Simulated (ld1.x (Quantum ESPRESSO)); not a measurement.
# N: generating and testing a PAW potential

Do these settings give a usable potential? It is generated, then checked for transferability, scattering, ghosts and hardness.

Program: ld1.x (Quantum ESPRESSO) 7.5. Reference atom: PBEsol, scalar-relativistic, spherical and spin-unpolarised. All values are calculated.

### 1 Starting point

Typed settings, in words:

```json
{
 "element": "nitrogen (N, Z = 7)",
 "type": "PAW",
 "frozen core": "[He]",
 "valence charge": "5",
 "reference configuration": "2s2 2p3",
 "partial waves": "2s (bound): rcut 0.90, rcutus 1.10 bohr; 2s channel at -0.75 Ry: rcut 0.90, rcutus 1.10 bohr; 2p (bound): rcut 1.60, rcutus 2.15 bohr; 2p channel at -0.1 Ry: rcut 1.60, rcutus 2.15 bohr; 3d channel at 0.25 Ry: rcut 1.40, rcutus 1.80 bohr",
 "local potential": "all-electron potential smoothed inside 1.60 bohr (lloc = -1)",
 "core correction": "Bessel-smoothed model core inside 0.55 bohr",
 "augmentation charge": "BESSEL, radius 1.05 bohr"
}
```

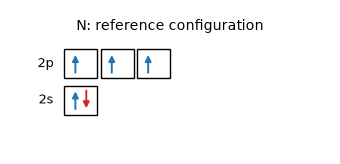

The outer shells as boxes. The arrows follow Hund's rule for the drawing; the calculation itself is spin-unpolarised.

The nodes and maxima of the atom's own shells, from an earlier all-electron run, set the scale for the radii.

All-electron outer shells of the reference configuration (PBEsol, scalar-relativistic, ld1.x):

```json
{"shell": "1s", "level (eV)": "-383.09", "outermost node (bohr)": "–", "outermost maximum (bohr)": "0.15"}
{"shell": "2s", "level (eV)": "-18.46", "outermost node (bohr)": "0.32", "outermost maximum (bohr)": "1.02"}
{"shell": "2p", "level (eV)": "-7.04", "outermost node (bohr)": "–", "outermost maximum (bohr)": "0.98"}
```

### 2 Generation

N.in

```
 &input
   title='N', zed=7., rel=1, dft='PBESOL', iswitch=3,
   config='[He] 2s2 2p3 3d-2',
   nld=3, rlderiv=2.35, eminld=-3.0, emaxld=5.0, deld=0.02
 /
 &inputp
   pseudotype=3, lpaw=.true., tm=.true., lloc=-1, rcloc=1.60,
   nlcc=.true., new_core_ps=.true., rcore=0.55,
   which_augfun='BESSEL', rmatch_augfun=1.05,
   file_pseudopw='N.UPF', file_wfcaegen='ae.wfc', file_wfcncgen='nc.wfc', file_beta='beta', file_chi='chi', file_wfcusgen='us.wfc'
 /
5
2S  1  0   2.00   0.00  0.90  1.10  0.0
2S  1  0   0.00  -0.75  0.90  1.10  0.0
2P  2  1   3.00   0.00  1.60  2.15  0.0
2P  2  1   0.00  -0.10  1.60  2.15  0.0
3D  3  2  -2.00   0.25  1.40  1.80  0.0
 &test
   configts(1)='2s2 2p3'
 /
```

The run is started by

```sh
$ ld1.x < N.in > N.out
```

Output in N.out (without the banner and most projector matrices):

```text
     Program LD1 v.7.5

     !!!!!!!!!!!!!!!!!!! WARNING !!!!!!!!!!!!!!!!!!!!!!!
     Message from routine ld1_readin:
     US requires at least two energies per channel 3D
     !!!!!!!!!!!!!!!!!!!!!!!!!!!!!!!!!!!!!!!!!!!!!!!!!!!
     --------------------------- All-electron run ----------------------------

     N
     scalar relativistic calculation

     atomic number is  7.00
     dft =PBESOL   lsd =0 sic =0 latt =0  beta=0.20 tr2=1.0E-14
     Exchange-correlation= PBESOL
                           (   1   4  10   8   0   0   0)
     mesh =1085 r(mesh) =  99.89202 a.u. xmin = -7.00 dx = 0.01250
     1 Ry =  13.60569312 eV, c = 137.03599908

     n l     nl                  e(Ry)          e(Ha)          e(eV)
     1 0     1S 1( 2.00)       -28.1565       -14.0782      -383.0885
     2 0     2S 1( 2.00)        -1.3565        -0.6782       -18.4557
     2 1     2P 1( 3.00)        -0.5171        -0.2586        -7.0361

     final scf error:  9.3E-15 reached in  32 iterations

     Etot =    -108.483644 Ry,     -54.241822 Ha,   -1475.995173 eV

     Ekin =     108.209120 Ry,      54.104560 Ha,    1472.260086 eV
     Encl =    -255.679607 Ry,    -127.839804 Ha,   -3478.698271 eV
     Eh   =      51.672015 Ry,      25.836008 Ha,     703.033584 eV
     Exc  =     -12.685173 Ry,      -6.342587 Ha,    -172.590572 eV

     normalization and overlap integrals

     s(1S/1S) =  1.000000  <r> =   0.2302  <r2> =    0.0717  r(max) =   0.1483
     s(2S/2S) =  1.000000  <r> =   1.3234  <r2> =    2.1269  r(max) =   1.0167
     s(2P/2P) =  1.000000  <r> =   1.4836  <r2> =    2.9125  r(max) =   0.9793

     ------------------------ End of All-electron run ------------------------

     --------------------- Generating PAW atomic setup --------------------

      Generating local potential from pseudized AE potential:
      Matching radius rcloc =   1.6000

      Local pseudo, rcloc= 1.615 Estimated cut-off energy=     9.40 Ry

      Computing core charge for nlcc:

       r > 0.55 : true rho core
      Core charge pseudized with two Bessel functions
      Integrated core pseudo-charge :   0.76
      Wfc-us  2S rcutus= 1.110  Estimated cut-off energy=    36.77 Ry
      Wfc-us  2S rcutus= 1.110  Estimated cut-off energy=    37.98 Ry
      Wfc-us  2P rcutus= 2.126  Estimated cut-off energy=    17.70 Ry
      Wfc-us  2P rcutus= 2.126  Estimated cut-off energy=    22.55 Ry
      Wfc-us  3D rcutus= 1.784  Estimated cut-off energy=    32.08 Ry

     Required augmentation: BESSEL   radius:    1.050000
     Suggested rho cutoff for augmentation:  89.11 Ry

     Estimated PAW energy =  -27.169505 Ryd

     The PAW screened D coefficients
     0.55526     0.44238     0.00000     0.00000     0.00000
     0.44238     0.35225     0.00000     0.00000     0.00000
     0.00000     0.00000    -0.62042    -0.34695     0.00000
     0.00000     0.00000    -0.34695    -0.19243     0.00000
     0.00000     0.00000     0.00000     0.00000    -0.02444

     The PAW descreened D coefficients (US)
     0.28032     0.21763     0.00000     0.00000     0.00000
     0.21763     0.16868     0.00000     0.00000     0.00000
     0.00000     0.00000     1.41511     0.91422     0.00000
     0.00000     0.00000     0.91422     0.59076     0.00000
     0.00000     0.00000     0.00000     0.00000    -0.02947

     ------------------- End of pseudopotential generation -------------------

     [... the all-electron block is printed once more ...]


     Computing logarithmic derivative in   2.36401
     Computing logarithmic derivative in   2.36401
     Computing the partial wave expansion
     R is outside the sphere for l=    0 j= 0.00
     R is outside the sphere for l=    0 j= 0.00
     R is outside the sphere for l=    1 j= 0.00
     R is outside the sphere for l=    1 j= 0.00
     R is outside the sphere for l=    2 j= 0.00

     ---------------------- Testing the pseudopotential ----------------------

     N
     scalar relativistic calculation

     atomic number is  7.00   valence charge is  5.00
     dft = SLA  PW   PSX  PSC   lsd =0 sic =0 latt =0  beta=0.20 tr2=1.0E-14
     mesh =1085 r(mesh) =  99.89202 xmin = -7.00 dx = 0.01250

     n l     nl             e AE (Ry)        e PS (Ry)    De AE-PS (Ry)
     1 0     2S   1( 2.00)       -1.35647       -1.35647        0.00000
     2 1     2P   1( 3.00)       -0.51714       -0.51714        0.00000

     eps = 2.7E-15  iter =  3

     Etot =    -108.483644 Ry,     -54.241822 Ha,   -1475.995173 eV
     Etotps =   -27.169509 Ry,     -13.584754 Ha,    -369.659997 eV

     Ekin =      20.386613 Ry,      10.193307 Ha,     277.374004 eV
     Encl =     -51.185096 Ry,     -25.592548 Ha,    -696.408708 eV
     Ehrt =      16.314145 Ry,       8.157073 Ha,     221.965255 eV
     Ecxc =     -12.685171 Ry,      -6.342586 Ha,    -172.590548 eV
     (Ecc =      -1.485066 Ry,      -0.742533 Ha,     -20.205355 eV)

     ---------------------- End of pseudopotential test ----------------------
```

Wall time 1.1 s (1 thread of Neoverse-V1, shared host). This counts the later configuration tests of the new file too.

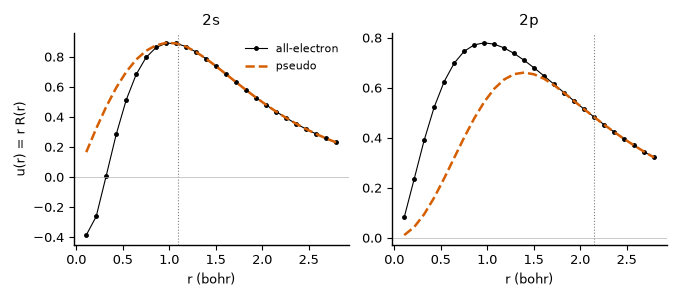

All-electron and pseudo partial waves (2s, 2p), with the matching radii dotted. The curves join 26 sampled radii.

### 3 Testing the new file in other configurations

N.test.in

```
 &input
   title='N', zed=7., rel=1, dft='PBESOL', iswitch=2,
   config='[He] 2s2 2p3 3d-2'
 /
 &test
   file_pseudo='N.UPF', nconf=8,
   configts(1)='2s2 2p3',
   configts(2)='2s2 2p2',
   configts(3)='2s2 2p1',
   configts(4)='2s2 2p0',
   configts(5)='2s0 2p5',
   configts(6)='2s1 2p0',
   configts(7)='2s1 2p4',
   configts(8)='2s2 2p3.3'
 /
```

The run is started by

```sh
$ ld1.x < N.test.in > N.test.out
```

N.test.out, the pseudopotential blocks, each with the warnings that came before it:

```text
     ---------------------- Testing the pseudopotential ----------------------

     N
     scalar relativistic calculation

     atomic number is  7.00   valence charge is  5.00
     dft =SLA  PW   PSX  PSC   lsd =0 sic =0 latt =0  beta=0.20 tr2=1.0E-14
     mesh =1085 r(mesh) =  99.89202 xmin = -7.00 dx = 0.01250

     n l     nl             e AE (Ry)        e PS (Ry)    De AE-PS (Ry)
     1 0     2S   1( 2.00)       -1.35647       -1.35647        0.00000
     2 1     2P   1( 3.00)       -0.51714       -0.51714        0.00000

     eps = 2.7E-15  iter =  3

     Etot =    -108.483644 Ry,     -54.241822 Ha,   -1475.995173 eV
     Etotps =   -27.169509 Ry,     -13.584754 Ha,    -369.659997 eV

     Ekin =      20.386613 Ry,      10.193307 Ha,     277.374004 eV
     Encl =     -51.185096 Ry,     -25.592548 Ha,    -696.408708 eV
     Ehrt =      16.314145 Ry,       8.157073 Ha,     221.965255 eV
     Ecxc =     -12.685171 Ry,      -6.342586 Ha,    -172.590548 eV
     (Ecc =      -1.485066 Ry,      -0.742533 Ha,     -20.205355 eV)

     ---------------------- End of pseudopotential test ----------------------

     ---------------------- Testing the pseudopotential ----------------------

     N
     [...]
     n l     nl             e AE (Ry)        e PS (Ry)    De AE-PS (Ry)
     1 0     2S   1( 2.00)       -2.37440       -2.37062       -0.00378
     2 1     2P   1( 2.00)       -1.51394       -1.52588        0.01194  !

     eps = 5.9E-15  iter = 11

     Etot =    -107.489880 Ry,     -53.744940 Ha,   -1462.474315 eV
     Etotps =   -26.170735 Ry,     -13.085367 Ha,    -356.070985 eV
     dEtot_ae =       0.993765 Ry
     dEtot_ps =       0.998774 Ry,   Delta E=      -0.005009 Ry

     [...]
     ---------------------- End of pseudopotential test ----------------------

     ---------------------- Testing the pseudopotential ----------------------

     N
     [...]
     n l     nl             e AE (Ry)        e PS (Ry)    De AE-PS (Ry)
     1 0     2S   1( 2.00)       -3.59861       -3.55365       -0.04496  !
     2 1     2P   1( 1.00)       -2.74620       -2.90099        0.15479  !

     eps = 1.0E-15  iter = 45

     Etot =    -105.377725 Ry,     -52.688863 Ha,   -1433.736992 eV
     Etotps =   -24.002397 Ry,     -12.001199 Ha,    -326.569252 eV
     dEtot_ae =       3.105919 Ry
     dEtot_ps =       3.167111 Ry,   Delta E=      -0.061192 Ry

     [...]
     ---------------------- End of pseudopotential test ----------------------

     BEWARE! Errors in PS-KS equations
     Warning: n=1, l=0 expected 0 nodes, found 1
     Warning: n=2, l=1 expected 0 nodes, found 1
     ---------------------- Testing the pseudopotential ----------------------

     N
     [...]
     n l     nl             e AE (Ry)        e PS (Ry)    De AE-PS (Ry)
     1 0     2S   1( 2.00)       -4.98722       -4.98722        0.00000
     2 1     2P   1( 0.00)       -4.17580       -4.17580        0.00000

     eps = 1.2E-31  iter =  3

     Etot =    -101.931767 Ry,     -50.965884 Ha,   -1386.852346 eV
     Etotps =   -17.792060 Ry,      -8.896030 Ha,    -242.073307 eV
     dEtot_ae =       6.551877 Ry
     dEtot_ps =       9.377449 Ry,   Delta E=      -2.825572 Ry

     [...]
     ---------------------- End of pseudopotential test ----------------------

     ---------------------- Testing the pseudopotential ----------------------

     N
     [...]
     n l     nl             e AE (Ry)        e PS (Ry)    De AE-PS (Ry)
     1 0     2S   1( 0.00)       -1.42028       -1.38388       -0.03639  !
     2 1     2P   1( 5.00)       -0.57697       -0.57708        0.00011

     eps = 8.0E-15  iter =  7

     Etot =    -106.800849 Ry,     -53.400424 Ha,   -1453.099576 eV
     Etotps =   -25.486662 Ry,     -12.743331 Ha,    -346.763705 eV
     dEtot_ae =       1.682795 Ry
     dEtot_ps =       1.682846 Ry,   Delta E=      -0.000051 Ry

     [...]
     ---------------------- End of pseudopotential test ----------------------
```

4 tests gave no usable energy difference (2s2 2p0; 2s1 2p0; 2s1 2p4; 2s2 2p3.3); the test run stopped with "negative rho".

The tests as a table, with energies relative to 2s2 2p3.

```tsv
valence configuration	charge	ΔE all-electron (eV)	error AE − PS (meV)
2s2 2p2	+1	13.521	-68
2s2 2p1	+2	42.258	-833
2s0 2p5	0	22.896	-0.7
```

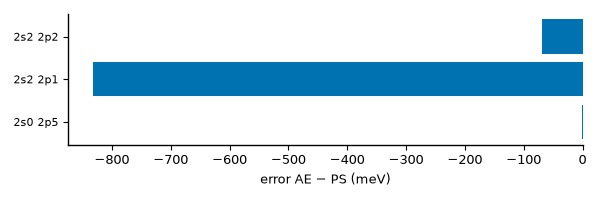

Error of the potential in each test configuration.

### 4 Does it scatter like the atom?

Taken from the files of the generation run. The phase is arctan(r·u′/u) with u = r·R, unwrapped, with energies in Ry. A pole is an energy at which the radial function vanishes at the test radius. The pseudo phase is shifted by a multiple of π to meet the all-electron one at the reference energy. Levels narrower than the energy grid can be missing from the poles. Left out: s, where the overlap operator is not positive , so their phases aren't trusted. The last column is the largest difference on the grid between −1 and +1 Ry.

```tsv
channel	radius (bohr)	reference (Ry)	poles AE	poles PS	window around the reference with phases within 0.05 rad (Ry)	largest difference near zero (rad)
p	2.36	-0.52	-0.12	-0.12	the whole range	0.000
d	2.36	0.25	3.87	3.90	the whole range	0.000
```

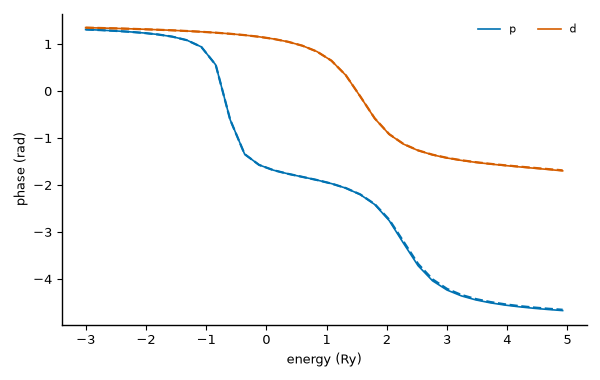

All-electron (solid) and pseudo (dashed) phases against energy.

### 5 Cutoff and ghost test in a Bessel basis

This step uses the generator's waves and projectors in a separate script. Basis: spherical Bessel functions vanishing at 20 bohr, q² up to the cutoff; potential fixed at the reference.

No cutoffs are read. The overlap operator is not positive in s (lowest eigenvalue -1.644), so the test is not defined there. The ghost test is not conclusive.

### 6 What came out

```
                                                quantity                                     value
                                                 cutoffs                            not determined
                                            bound ghosts                            not determined
                            largest test error (AE − PS)  -833 meV, for 2s2 2p1 (4 tests unsolved)
largest phase difference near zero energy, channels read                                 0.000 rad
         lowest eigenvalue of the overlap (Bessel basis)                                -1.644 (s)
```

**Reading.** The overlap operator is not positive definite in s, so a plane-wave run would break down once the basis is large enough. By total energies transferability is poor: the largest error is 833 meV on 42.3 eV, for 2s2 2p1. The test run broke off, so later configurations gave nothing; the verdict rests on few tests. No cutoffs are read. Ghosts could not be judged. Near zero energy the phases of the channels with partial waves that could be evaluated agree within 0.001 rad. All of this concerns the isolated atom, not yet a solid.
